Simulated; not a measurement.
# Gap against strain: armchair WS2 nanoribbon (N = 7, bare edges)

**Method.** Plane waves with PAW datasets, PBE, Fermi-Dirac smearing of 0.05 eV, no spin-orbit coupling. The period is scaled from its relaxed value of 5.465 Å and the atoms relax, within the symmetry of the start, at each strain ε (in %); gaps, in eV, are read on a band path.

```tsv
period (Å)	energy (eV a cell)	place of the conduction minimum (Γ = 0, Z = 1)	ε	gap
5.247	+0.345	0.00	−4	0.372
5.465	0.000	0.00	0	0.3843
5.575	+0.078	0.00	2	0.39
5.684	+0.299	0.00	4	0.394
5.793	+0.648	0.00	6	0.396
```

One run is withheld: period (Å) = 5.356, with ε = −2. Fit a straight line gap = a + b × ε to the 5 rows shown and predict it.

**Fit.** The means are 1.6 for ε and 0.3873 for gap. The sum of products of deviations is 0.1459 and the sum of squares in ε is 59.2, so b = 0.1459 / 59.2 = 0.002464 and a = 0.3873 − (0.002464) × 1.6 = 0.3833. The residuals' standard deviation, with 3 degrees of freedom, is σ = 0.0019.

**Prediction.** gap = 0.3833 + (0.002464) × −2 = 0.3784. The run gave 0.377, so the prediction less the run is +0.0014. The standard error of a prediction there, σ√(1 + 1/5 + (−2 − 1.6)²/59.2), is 0.0023, and the miss is 0.6 times that, for a point between the fitted rows. With so few rows σ is itself uncertain.

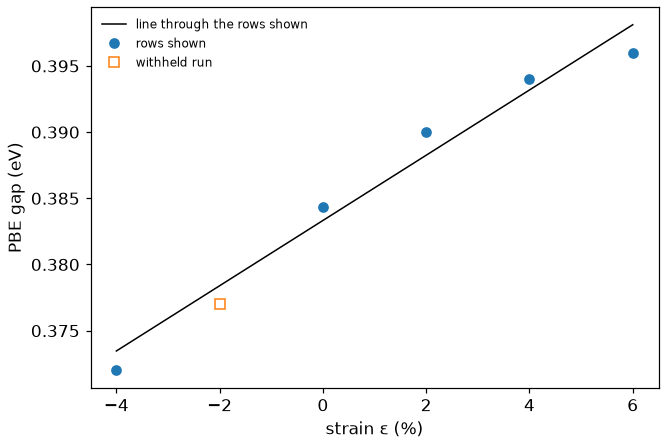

The fitted line, the rows shown and the withheld run.

The gap widens at every step from compression to tension.

**Limits.** Kohn-Sham gaps of a wire among periodic images, which in a check on one flat ribbon (7 Å apart) lowered the gap by 0.2 eV and flattened the slope; the slope b × 100 is a mean deformation potential of the gap, in eV per unit strain. Between neighbouring runs it lies between 0.1 and 0.4 eV, so a bend, a kink or scatter between runs makes one line a rough account. The unstrained row comes from a denser mesh than the others, which shifts its energy a little. Series of this kind are told only where this holds: a gap at every strain (compound wires with polar facets were set aside first). 88 of 101 did.

Measured cost of this study's runs, whether or not they are used above (WS2, 21 atoms, cutoff 420 eV), all on 4 threads of Arm Neoverse V2, shared host:

| run | level | k-mesh | runs | wall time |
| --- | --- | --- | --- | --- |
| cell relaxation | PBE, spin-polarised | 1×1×15 | 1 | 7.4 min |
| SCF, bands and DOS | PBE | 1×1×15 | 1 | 3.3 min |
| relaxation of atoms and bands | PBE, spin-polarised | 1×1×12 | 2 | 9.3 to 9.4 min each |
| relaxation of atoms and bands | PBE, spin-polarised | 1×1×11 | 3 | 9.5 to 11 min each |

[Logs are printed without paths, hosts, clocks, repeated set-up lines and the standing remarks that a program may print on its own settings, such as how far it seeks lower states.]
